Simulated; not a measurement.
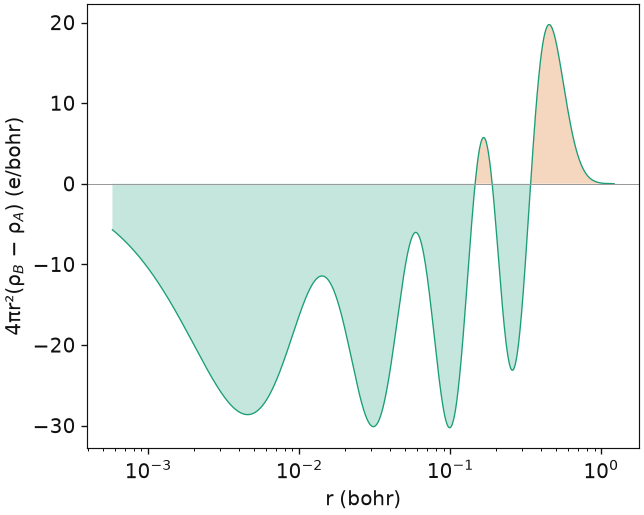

Two nuclei with the same 55 electrons, [Kr] 4d10 4f9 (4f5/2: 6, 4f7/2: 3), were computed: Am⁴⁰⁺; Fr³²⁺. All numbers are computed, not measured: Dirac Kohn-Sham, PBEsol, spin-unpolarised, spherical densities, point nucleus (the in-house radial solver).

The plot shows the radial density of run B less that of run A; on the logarithmic r axis, areas aren't charges.

Which run is A and which is B? Where does the charge move?

A is Am⁴⁰⁺; B is Fr³²⁺. B holds 4.8 electrons more than A where the difference is positive (most at r = 0.45 bohr) and 4.8 electrons fewer where it is negative (most at r = 0.099 bohr), with no net change. The larger nuclear charge draws every shell in.

Two timed runs behind this took 0.18 s of wall time each, on one thread (processor not recorded).
